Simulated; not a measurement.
# Gaps and forces of random alloy of the monolayer 2H MoS2-WS2 line, x = 0.64 (75 atoms) up the ladder of functionals, part 2 of 3

Aim: see how levels and forces of random alloy of the monolayer 2H MoS2-WS2 line, x = 0.64 (75 atoms) change from semilocal to hybrid functionals, and at what cost.

Kohn-Sham DFT, PBE, PAW (set soft_2), plane waves.

The cell: 9 Mo, 50 S and 16 W. The host structure and its lattice constant were typed by rule, without a check against the phase diagram. Only the Γ point is sampled, in a cell whose shortest periodic width is 14 Å. The levels lack spin–orbit coupling.

So far. Step 2 (Plane-wave single point): The r.m.s. force component of 0.39 eV/Å sets the scale for the differences below.

## 3. Functional HSE06

HSE06 mixes in a quarter of exact exchange at short range, which counters self-interaction, at a higher cost.

This step: Kohn-Sham DFT, HSE06, PAW (set soft_2), plane waves.

input.yaml reads:

```yaml
crystal:
  lattice:
    - [15.9, 0.0, 0.0]
    - [-7.95, 13.7698, 0.0]
    - [0.0, 0.0, 18.5]
  atoms:
    [... the 75 atom lines of step 2 ...]
kpoints:
  mp_grid: { grid: [1, 1, 1] }
hamiltonian:
  xc: hse06
scf:
  occupations: { method: fixed }
output:
  forces: true
  populations: true
  dos:
    method: { smearing: { sigma: 0.08 } }
    de: 0.1
    projected: { site_lists: { Mo: [Mo], S: [S], W: [W] } }
  eigenvalues: true
```

Command:

```
> dft run input.yaml --threads 8 --pin off --max-ram 15872MiB --backend cpu --events-out ev --progress --plain --runs-dir out
```

Log:

```text
[...]
davidson cushion auto → on  (no smearing: the cushion is to keep the highest requested band from converging to the state above it; pin scf.eigensolver.cushion to override)
Crystal: 75 atoms, lattice volume = 4050.387 Å³
Basis set: ecut = 420 eV, 79165 PW (Γ), exchange–correlation on 216×216×250 points (8 copies of the dense FFT grid, shifted against one another)
Bands: 400, of which v1, the nominal top of the filled ones, is band 325 counted from 1 (324 counted from 0)
Symmetry: 1 space group operations
[...]
k-points: 1
[...]
SCF iter   1: F=—  HF=-255927.532568 eV  |F-HF|=—  |Δ(HF+E_count)|=         —  Δρ=3.39e-3  dr2=2.96e-1  ethr=1.77e-3  ⟨swp⟩=9.0  Hψ=1799  notcnv=0
[...]
SCF iter   7: F=—  HF=-255927.726591 eV  |F-HF|=—  |Δ(HF+E_count)|=   1.15e-3  Δρ=1.94e-4  dr2=2.45e-3  ethr=3.70e-7  ⟨swp⟩=3.0  Hψ=987  notcnv=0
SCF iter   8: F=-255927.726842 eV  HF=-255927.727063 eV  |F-HF|=2.21e-4  |Δ(HF+E_count)|=   4.72e-4  Δρ=6.94e-5  dr2=3.64e-4  ethr=3.70e-7  ⟨swp⟩=3.0  Hψ=938  notcnv=0
SCF 1 stopped early in 8 iterations: F = -255927.726842 eV  dr2 = 3.64e-4
[...]
Exchange kernel: α = 0.2500, screened, ω = 0.2079 Å⁻¹, Wigner–Seitz truncation, v(0) = 1034.2455 eV·Å³, q-mesh 1×1×1, nearest image of the exchange supercell L = 15.90 Å, pair-density grid 72×72×81, without the augmentation charges, whose exchange is taken in its separable form (sized by the pseudopotential files, 96×96×125 at the most)
Frozen-core exchange: fock
SCF iter   1: F=—  HF=-255987.343917 eV  |F-HF|=—  |Δ(HF+E_count)|=         —  Δρ=5.23e-3  dr2=2.18e0  ethr=5.60e-7  ⟨swp⟩=8.0  Hψ=2283  notcnv=0
[...]
SCF iter  11: F=—  HF=-255987.047128 eV  |F-HF|=—  |Δ(HF+E_count)|=   1.55e-5  Δρ=2.42e-5  dr2=9.00e-5  ethr=2.28e-8  ⟨swp⟩=4.0  Hψ=971  notcnv=0
SCF iter  12: F=-255987.047123 eV  HF=-255987.047122 eV  |F-HF|=9.67e-7  |Δ(HF+E_count)|=   6.36e-6  Δρ=1.31e-5  dr2=4.18e-5  ethr=8.04e-9  ⟨swp⟩=3.0  Hψ=951  notcnv=0
SCF 2 stopped early in 12 iterations: F = -255987.047123 eV  dr2 = 4.18e-5
  Residual-converged pass: ⟨swp⟩=5.0  Hψ=1291  notcnv=0  max |occ|·‖R‖ = 6.5e-6 eV (tolerance 6.7e-6 eV)  dr2=4.19e-5  dr2_onsite=2.46e-7  max |Δocc| = 0.0e0
[...]
hybrid outer 1: dexx = +2.177e-1 eV, tail = 1.62e-4 eV
[...]
Frozen-core exchange: fock
SCF iter   1: F=—  HF=-255987.047495 eV  |F-HF|=—  |Δ(HF+E_count)|=         —  Δρ=3.51e-5  dr2=1.01e-4  ethr=1.24e-7  ⟨swp⟩=4.0  Hψ=1007  notcnv=0
[...]
SCF iter   9: F=—  HF=-255987.047498 eV  |F-HF|=—  |Δ(HF+E_count)|=   2.81e-8  Δρ=7.72e-7  dr2=4.80e-8  ethr=1.66e-11  ⟨swp⟩=3.0  Hψ=960  notcnv=0
SCF iter  10: F=-255987.047498 eV  HF=-255987.047498 eV  |F-HF|=2.07e-8  |Δ(HF+E_count)|=   1.16e-7  Δρ=8.79e-7  dr2=2.94e-8  ethr=2.02e-11 (applied; sched 3.97e-12)  ⟨swp⟩=7.0  Hψ=1159  notcnv=0
SCF 3 converged in 10 iterations: F = -255987.047498 eV  dr2 = 2.94e-8
[...]
hybrid outer 2: dexx = +2.509e-5 eV, tail = 9.40e-8 eV, Δε = 4.03e-3 eV (about 9.33e-5 eV left of the loop's levels), ΔF = 6.66e-3 eV/Å (tail 8.83e-4)
hybrid SCF converged: 2 outer / 22 inner (+8 warm-up), last move |dexx| = 2.51e-5 eV, tail = 9.40e-8 eV
Stability not checked: this state was not tested for a lower state beside it, because the functional holds exact exchange (a hybrid, or Hartree-Fock), whose exchange loop this test does not read (fock_operator; see scf.lower_state_search)
Free energy (F): -255987.047499 eV
Frozen-core exchange: fock
[...]
Internal energy: -255987.047499 eV  (E = F + TS)
E sigma→0 (E₀):  -255987.047499 eV
Fermi energy:    -0.807370 eV
[...]
Σ components = -255987.047499   (vs F -255987.047499, Δ=2.91e-11)
--- Forces (eV/Å), atoms counted from 1 ---
  atom   1  Mo    -0.64082081     0.33045118    -0.34619282
  atom   2  S      0.14664949    -0.04643972     0.56322768
  atom   3  S     -0.17212408     0.38962132     0.52941166
  atom   4  W      0.05787805    -0.62622967     1.18238485
[...]
atom  75  S     -0.32723999    -0.26275617     0.97432525
  max |Σ_I F_I| component: 1.38e-5 eV/Å
--- Band table (eV) ---
[...]
--- Löwdin populations: 75 sites ---
  site symbol       q [e]
     0     Mo     13.6731
     1      S      6.0773
     2      S      6.1054
[...]
74      S      6.1261
  spilling = 0.009344 (of n_electrons = 650.000000)
```

Run time: 7.3 min. Hardware: 8 threads of AMD EPYC 7B13 (Zen 3), shared host; peak memory 11 GiB; 55 min of CPU time.

Forces differ from the reference by 242 meV/Å r.m.s., 62 % of their size; the gap by +0.61 eV. It took 7.3 min and 30 cycles; the reference's time can't be set against it, since the two runs asked for unlike analyses.

The run gave:

```
free energy                                      : -255987.0475 eV
free energy per atom                             : -3413.1606 eV/atom
SCF cycles                                       : 30
r.m.s. force component                           : 0.4721 eV/Å
longest force                                    : 1.669 eV/Å
Fermi energy                                     : -0.8074 eV
gap (highest filled to lowest empty level) : 2.589 eV
spilling of the projection                       : 0.009344
```

Length of the force by element:

```
element  coordination  atoms  mean length of the force (eV/Å)  spread   least  most
     Mo           all      9                            0.786   0.280   0.384  1.23
      S           all     50                             0.67   0.282  0.0991  1.30
      W           all     16                             1.01   0.279   0.599  1.67
```

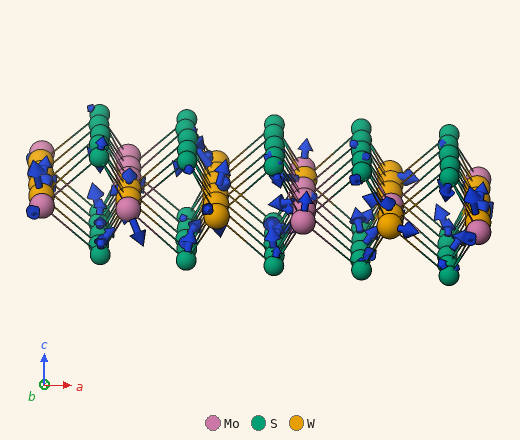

Forces as arrows; the longest in the cell is 1.67 eV/Å. Bonds to atoms that aren't drawn are left out. Some periodic images of atoms are drawn too.

Löwdin charges by element (they lack the spilled electrons, 0.081 e an atom on average):

```
element  coordination  atoms  mean charge (e)  spread   least     most
     Mo           all      9            0.337  0.0091   0.325    0.351
      S           all     50           -0.119  0.0155  -0.156  -0.0773
      W           all     16            0.561  0.0091   0.547    0.578
```

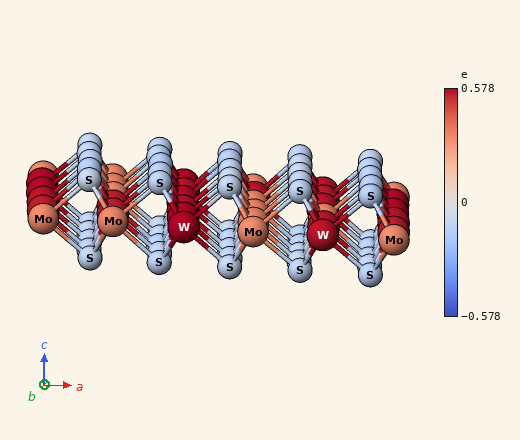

Atoms coloured by Löwdin charge. Bonds to atoms that aren't drawn are left out. Some periodic images of atoms are drawn too.

Density of states as counts of states in windows of 1 eV (from the Fermi level), total and the larger projections:

```
from (eV)  to (eV)  total   S p   W d  Mo d
      -10       -7    0.0   0.0   0.0   0.0
       -7       -6   38.5  23.5   6.5   3.3
       -6       -5   35.7  22.9   7.0   3.7
       -5       -4   60.2  34.7  11.3   6.5
       -4       -3   63.2  42.3  11.4   6.8
       -3       -2   62.4  41.4  11.2   7.1
       -2       -1   51.8  37.3   7.1   4.7
       -1        0   37.0   9.5  15.8  10.0
        0        1    1.3   0.4   0.5   0.3
        1        2    0.0   0.0   0.0   0.0
        2        3   29.8   9.2   8.5   9.8
        3        4   82.3  25.4  32.9  17.7
```

The curve was stored every 0.10 eV, coarse against its broadening of 0.08 eV, so these counts are rough.

With fixed occupations the program's Fermi level is the highest filled level; weight inside the gap is the broadening of levels at its edges.

Between -26 and -10 eV lie 100 more states.

The stored curve holds about 450 of the 650 electrons; the rest, give or take the few that broadening carries across the Fermi level, lie in deeper levels below its range.

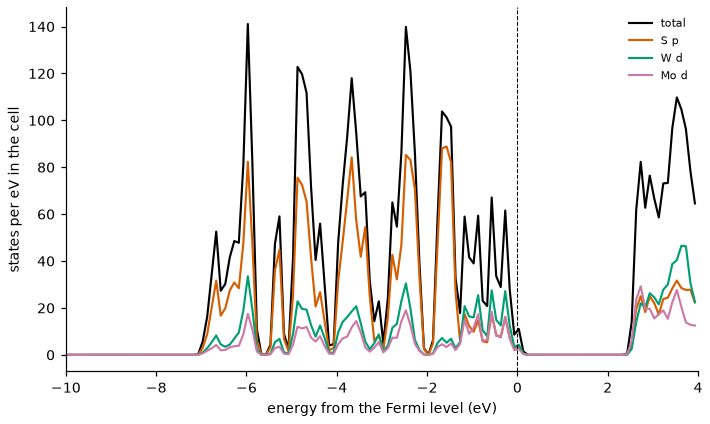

Total and projected density of states, with the broadening of the input.

The levels nearest the highest filled one (over half full), pooled over k-points and spins:

```
level less the highest filled one (eV)  occupation
                                -0.294           2
                                -0.282           2
                                -0.248           2
                                -0.238           2
                                -0.213           2
                                     0           2
                                  2.59           0
                                  2.65           0
                                  2.67           0
                                  2.67           0
                                  2.69           0
                                  2.72           0
```

## 4. Functional r2SCAN (500 eV)

The meta-GGA r2SCAN uses the kinetic energy density as well as the density and its gradient. Besides, the cutoff goes from 420 to 500 eV.

This step: Kohn-Sham DFT, r2SCAN, PAW (set soft_2), plane waves.

Edit input.yaml of step 3 so:

```diff
@@ -10,3 +10,3 @@
 hamiltonian:
-  xc: hse06
+  xc: r2scan
 scf:
```

Log:

```text
[...]
Crystal: 75 atoms, lattice volume = 4050.387 Å³
Basis set: ecut = 500 eV, 102709 PW (Γ), exchange–correlation on 480×480×540 points (64 copies of the dense FFT grid, shifted against one another)
Bands: 400, of which v1, the nominal top of the filled ones, is band 325 counted from 1 (324 counted from 0)
Symmetry: 1 space group operations
[...]
k-points: 1
[...]
SCF iter   1: F=—  HF=-256422.799783 eV  |F-HF|=—  |Δ(HF+E_count)|=         —  Δρ=5.95e-3  dr2=2.54e0  dr2_τ=1.90e0  ethr=1.77e-3  ⟨swp⟩=6.0  Hψ=1514  notcnv=0  defer=69
[...]
SCF iter  13: F=—  HF=-256424.228238 eV  |F-HF|=—  |Δ(HF+E_count)|=   5.29e-7  Δρ=2.06e-6  dr2=3.94e-7  dr2_τ=3.12e-8  ethr=8.28e-11  ⟨swp⟩=4.0  Hψ=741  notcnv=0  defer=62
SCF iter  14: F=-256424.228238 eV  HF=-256424.228238 eV  |F-HF|=1.16e-8  |Δ(HF+E_count)|=   9.58e-8  Δρ=6.51e-7  dr2=2.89e-8  dr2_τ=3.31e-9  ethr=1.54e-11  ⟨swp⟩=15.0  Hψ=2297  notcnv=0
SCF 1 converged in 14 iterations: F = -256424.228238 eV  dr2 = 2.89e-8
[...]
SCF converged after 14 iterations
Free energy (F): -256424.228238 eV
[...]
Internal energy: -256424.228238 eV  (E = F + TS)
E sigma→0 (E₀):  -256424.228238 eV
Fermi energy:    -0.542851 eV
[...]
Σ components = -256424.228238   (vs F -256424.228238, Δ=0.00e0)
--- Forces (eV/Å), atoms counted from 1 ---
  atom   1  Mo    -0.64766231     0.30597558    -0.34449197
  atom   2  S      0.14862230     0.00132532     0.82541240
  atom   3  S     -0.17575354     0.42872067     0.22738612
  atom   4  W      0.05253643    -0.58736433     1.13635544
[...]
atom  75  S     -0.32956154    -0.29369012     0.71404745
  max |Σ_I F_I| component: 3.26e-5 eV/Å
--- Band table (eV) ---
[...]
--- Löwdin populations: 75 sites ---
  site symbol       q [e]
     0     Mo     13.6846
     1      S      6.0752
     2      S      6.1040
[...]
74      S      6.1233
  spilling = 0.008740 (of n_electrons = 650.000000)
```

Elapsed: 76 s, on 8 threads; peak memory 11 GiB; 9.3 min of CPU time.

Forces differ from the reference by 126 meV/Å r.m.s., 32 % of their size; the gap by +0.13 eV. It took 76 s and 14 cycles; the reference's time can't be set against it, since the two runs asked for unlike analyses.

## 5. Functional LDA

LDA has no gradient correction and tends to overbind.

This step: Kohn-Sham DFT, LDA, PAW (set soft_2), plane waves.

Edit input.yaml of step 4 so:

```diff
@@ -10,3 +10,3 @@
 hamiltonian:
-  xc: r2scan
+  xc: lda
 scf:
```

Log:

```text
[...]
Crystal: 75 atoms, lattice volume = 4050.387 Å³
Basis set: ecut = 420 eV, 79165 PW (Γ)
Bands: 400, of which v1, the nominal top of the filled ones, is band 325 counted from 1 (324 counted from 0)
Symmetry: 1 space group operations
[...]
k-points: 1
[...]
SCF iter   1: F=—  HF=-249206.820417 eV  |F-HF|=—  |Δ(HF+E_count)|=         —  Δρ=6.26e-3  dr2=3.57e0  ethr=1.77e-3  ⟨swp⟩=6.0  Hψ=1510  notcnv=0  defer=69
[...]
SCF iter  13: F=—  HF=-249206.448451 eV  |F-HF|=—  |Δ(HF+E_count)|=   5.69e-8  Δρ=1.30e-6  dr2=2.11e-7  ethr=1.54e-11  ⟨swp⟩=17.0  Hψ=2370  notcnv=0
SCF iter  14: F=-249206.448451 eV  HF=-249206.448451 eV  |F-HF|=5.11e-8  |Δ(HF+E_count)|=   1.19e-9  Δρ=9.04e-7  dr2=7.00e-8  ethr=1.54e-11  ⟨swp⟩=3.0  Hψ=1245  notcnv=0
SCF 1 converged in 14 iterations: F = -249206.448451 eV  dr2 = 7.00e-8
[...]
SCF converged after 14 iterations
Free energy (F): -249206.448451 eV
[...]
Internal energy: -249206.448451 eV  (E = F + TS)
E sigma→0 (E₀):  -249206.448451 eV
Fermi energy:    -0.625599 eV
[...]
Σ components = -249206.448451   (vs F -249206.448451, Δ=0.00e0)
--- Forces (eV/Å), atoms counted from 1 ---
  atom   1  Mo    -0.60696998     0.28326660    -0.32345409
  atom   2  S      0.12269595    -0.01720064     0.38496761
  atom   3  S     -0.15295197     0.36475701     0.61537391
  atom   4  W      0.06321974    -0.55908283     1.07900642
[...]
atom  75  S     -0.29832800    -0.25533857     1.06371730
  max |Σ_I F_I| component: 2.28e-3 eV/Å
--- Band table (eV) ---
[...]
--- Löwdin populations: 75 sites ---
  site symbol       q [e]
     0     Mo     13.7404
     1      S      6.0465
     2      S      6.0737
[...]
74      S      6.0917
  spilling = 0.008598 (of n_electrons = 650.000000)
```

Run time: 29 s. Hardware: 8 threads; peak memory 4.4 GiB.

Forces differ from the reference by 301 meV/Å r.m.s., 77 % of their size; the gap by -0.014 eV.

## 6. Functional PBE0

PBE0 mixes in a quarter of exact exchange at all ranges.

This step: Kohn-Sham DFT, PBE0, PAW (set soft_2), plane waves.

Edit input.yaml of step 5 so:

```diff
@@ -10,3 +10,3 @@
 hamiltonian:
-  xc: lda
+  xc: pbe0
 scf:
```

Log:

```text
[...]
Crystal: 75 atoms, lattice volume = 4050.387 Å³
Basis set: ecut = 420 eV, 79165 PW (Γ), exchange–correlation on 216×216×250 points (8 copies of the dense FFT grid, shifted against one another)
Bands: 400, of which v1, the nominal top of the filled ones, is band 325 counted from 1 (324 counted from 0)
Symmetry: 1 space group operations
[...]
k-points: 1
[...]
SCF iter   1: F=—  HF=-255927.534299 eV  |F-HF|=—  |Δ(HF+E_count)|=         —  Δρ=3.39e-3  dr2=2.95e-1  ethr=1.77e-3  ⟨swp⟩=9.0  Hψ=1798  notcnv=0
[...]
SCF iter   7: F=—  HF=-255927.728611 eV  |F-HF|=—  |Δ(HF+E_count)|=   1.17e-3  Δρ=1.93e-4  dr2=2.57e-3  ethr=3.67e-7  ⟨swp⟩=3.0  Hψ=988  notcnv=0
SCF iter   8: F=-255927.728862 eV  HF=-255927.729053 eV  |F-HF|=1.92e-4  |Δ(HF+E_count)|=   4.42e-4  Δρ=6.85e-5  dr2=3.34e-4  ethr=3.67e-7  ⟨swp⟩=3.0  Hψ=938  notcnv=0
SCF 1 stopped early in 8 iterations: F = -255927.728862 eV  dr2 = 3.34e-4
[...]
Exchange kernel: α = 0.2500, full range, Wigner–Seitz truncation, v(0) = 8703.9982 eV·Å³, q-mesh 1×1×1, nearest image of the exchange supercell L = 15.90 Å, pair-density grid 72×72×81, without the augmentation charges, whose exchange is taken in its separable form (sized by the pseudopotential files, 96×96×125 at the most)
Frozen-core exchange: fock
SCF iter   1: F=—  HF=-255953.670687 eV  |F-HF|=—  |Δ(HF+E_count)|=         —  Δρ=5.37e-3  dr2=2.30e0  ethr=5.13e-7  ⟨swp⟩=8.0  Hψ=2318  notcnv=0
[...]
SCF iter   9: F=—  HF=-255953.413516 eV  |F-HF|=—  |Δ(HF+E_count)|=   2.16e-4  Δρ=6.82e-5  dr2=5.05e-4  ethr=2.67e-7  ⟨swp⟩=3.0  Hψ=956  notcnv=0
SCF iter  10: F=-255953.413384 eV  HF=-255953.413445 eV  |F-HF|=6.13e-5  |Δ(HF+E_count)|=   7.14e-5  Δρ=3.66e-5  dr2=8.71e-5  ethr=7.44e-8  ⟨swp⟩=3.0  Hψ=956  notcnv=0
SCF 2 stopped early in 10 iterations: F = -255953.413384 eV  dr2 = 8.71e-5
[...]
hybrid outer 1: dexx = +3.451e-1 eV, tail = 2.90e-4 eV
[...]
Frozen-core exchange: fock
SCF iter   1: F=—  HF=-255953.413614 eV  |F-HF|=—  |Δ(HF+E_count)|=         —  Δρ=2.35e-5  dr2=4.96e-5  ethr=2.23e-7  ⟨swp⟩=4.0  Hψ=900  notcnv=0
[...]
SCF iter   7: F=—  HF=-255953.413612 eV  |F-HF|=—  |Δ(HF+E_count)|=   5.06e-8  Δρ=6.54e-7  dr2=4.94e-8  ethr=5.08e-11  ⟨swp⟩=6.0  Hψ=1008  notcnv=0
SCF iter   8: F=-255953.413612 eV  HF=-255953.413612 eV  |F-HF|=4.83e-9  |Δ(HF+E_count)|=   8.88e-9  Δρ=3.22e-7  dr2=5.99e-9  ethr=1.11e-11 (applied; sched 7.27e-12)  ⟨swp⟩=7.0  Hψ=1033  notcnv=0
SCF 3 converged in 8 iterations: F = -255953.413612 eV  dr2 = 5.99e-9
[...]
Free energy (F): -255953.413612 eV
Frozen-core exchange: fock
[...]
Internal energy: -255953.413612 eV  (E = F + TS)
E sigma→0 (E₀):  -255953.413612 eV
Fermi energy:    -1.159332 eV
[...]
Σ components = -255953.413612   (vs F -255953.413612, Δ=-8.73e-11)
--- Forces (eV/Å), atoms counted from 1 ---
  atom   1  Mo    -0.64753584     0.33663406    -0.34782239
  atom   2  S      0.14806862    -0.04948726     0.57632987
  atom   3  S     -0.17308285     0.39104973     0.52533000
  atom   4  W      0.05760972    -0.63491553     1.19344319
[...]
atom  75  S     -0.32952541    -0.26332994     0.96924426
  max |Σ_I F_I| component: 2.27e-5 eV/Å
--- Band table (eV) ---
[...]
--- Löwdin populations: 75 sites ---
  site symbol       q [e]
     0     Mo     13.6679
     1      S      6.0796
     2      S      6.1076
[...]
74      S      6.1286
  spilling = 0.009415 (of n_electrons = 650.000000)
```

Run time: 7.6 min. Hardware: 8 threads; peak memory 11 GiB.

Forces differ from the reference by 238 meV/Å r.m.s., 61 % of their size; the gap by +1.3 eV. It took 7.6 min and 26 cycles; the reference's time can't be set against it, since the two runs asked for unlike analyses.

## 7. Functional PBEsol

PBEsol restores the gradient expansion of exchange for slowly varying densities and usually gives shorter bonds in solids than PBE.

This step: Kohn-Sham DFT, PBEsol, PAW (set soft_2), plane waves.

Edit input.yaml of step 6 so:

```diff
@@ -10,3 +10,3 @@
 hamiltonian:
-  xc: pbe0
+  xc: pbesol
 scf:
```

Log:

```text
[...]
Crystal: 75 atoms, lattice volume = 4050.387 Å³
Basis set: ecut = 420 eV, 79165 PW (Γ), exchange–correlation on 216×216×250 points (8 copies of the dense FFT grid, shifted against one another)
Bands: 400, of which v1, the nominal top of the filled ones, is band 325 counted from 1 (324 counted from 0)
Symmetry: 1 space group operations
[...]
k-points: 1
[...]
SCF iter   1: F=—  HF=-252495.254264 eV  |F-HF|=—  |Δ(HF+E_count)|=         —  Δρ=5.27e-3  dr2=2.60e0  ethr=1.77e-3  ⟨swp⟩=6.0  Hψ=1505  notcnv=0  defer=70
[...]
SCF iter  13: F=—  HF=-252495.095871 eV  |F-HF|=—  |Δ(HF+E_count)|=   1.36e-7  Δρ=1.12e-6  dr2=1.05e-7  ethr=1.54e-11  ⟨swp⟩=18.0  Hψ=2267  notcnv=0
SCF iter  14: F=-252495.095872 eV  HF=-252495.095872 eV  |F-HF|=4.24e-8  |Δ(HF+E_count)|=   2.45e-8  Δρ=5.97e-7  dr2=1.98e-8  ethr=1.54e-11  ⟨swp⟩=4.0  Hψ=1110  notcnv=0
SCF 1 converged in 14 iterations: F = -252495.095872 eV  dr2 = 1.98e-8
[...]
SCF converged after 14 iterations
Free energy (F): -252495.095872 eV
[...]
Internal energy: -252495.095872 eV  (E = F + TS)
E sigma→0 (E₀):  -252495.095872 eV
Fermi energy:    -0.430609 eV
[...]
Σ components = -252495.095872   (vs F -252495.095872, Δ=0.00e0)
--- Forces (eV/Å), atoms counted from 1 ---
  atom   1  Mo    -0.62129031     0.28879675    -0.33380371
  atom   2  S      0.12303890    -0.02830720     0.65674275
  atom   3  S     -0.15322945     0.36567684     0.36464156
  atom   4  W      0.06114503    -0.57438243     1.10356709
[...]
atom  75  S     -0.30730171    -0.25294562     0.80761185
  max |Σ_I F_I| component: 1.40e-5 eV/Å
--- Band table (eV) ---
[...]
--- Löwdin populations: 75 sites ---
  site symbol       q [e]
     0     Mo     13.7387
     1      S      6.0482
     2      S      6.0755
[...]
74      S      6.0946
  spilling = 0.008763 (of n_electrons = 650.000000)
```

Wall time 28 s (8 threads); peak memory 4.8 GiB.

Forces differ from the reference by 177 meV/Å r.m.s., 45 % of their size.

(Continued in part 3 of 3.)

[Logs are printed without paths, hosts, clocks, repeated set-up lines and the standing remarks that a program may print on its own settings, such as how far it seeks lower states.]

[Hosts, paths, dates, database ids (printed as entryN), source tags and the programs' standing remarks are cut or masked in the printed files.]
